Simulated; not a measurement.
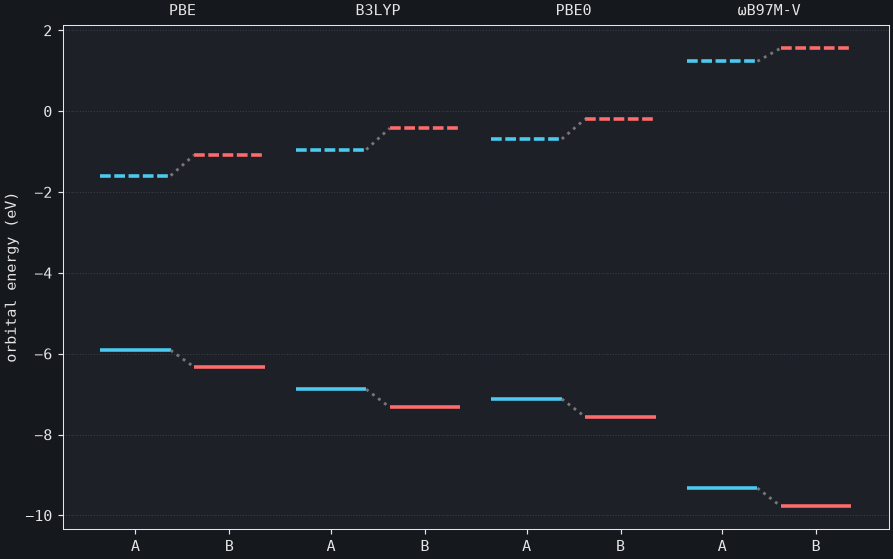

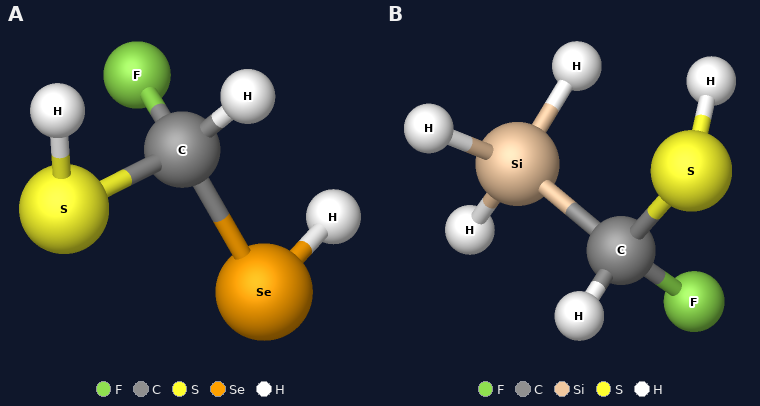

One change: A, CH₃FSSe (SMILES F[C@@H](S)[SeH]), becomes B, CH₅FSSi (SMILES F[C@H]([SiH3])S). SeH on C is replaced by SiH₃. HOMO (solid) and LUMO (dashed) computed in def2-TZVPP at PBE0-D4/def2-TZVP geometries, both minima by their frequencies, gas phase. Empty levels above zero depend strongly on the basis.

**What does the change do to HOMO and LUMO?**

PBE: the HOMO falls by 0.41 eV, the LUMO rises by 0.51 eV, and the separation goes from 4.32 to 5.25 eV. B3LYP: the HOMO falls by 0.44 eV, the LUMO rises by 0.53 eV, and the separation goes from 5.93 to 6.91 eV. PBE0: the HOMO falls by 0.44 eV, the LUMO rises by 0.50 eV, and the separation goes from 6.43 to 7.38 eV. ωB97M-V: the HOMO falls by 0.45 eV, the LUMO rises by 0.33 eV, and the separation goes from 10.56 to 11.34 eV.

**Do the functionals agree on the effect?**

They agree on the direction for both levels; the HOMO shift lies between −0.45 and −0.41 eV and the LUMO shift between 0.33 and 0.53 eV, while the separations themselves differ by up to 6.2 eV between functionals.
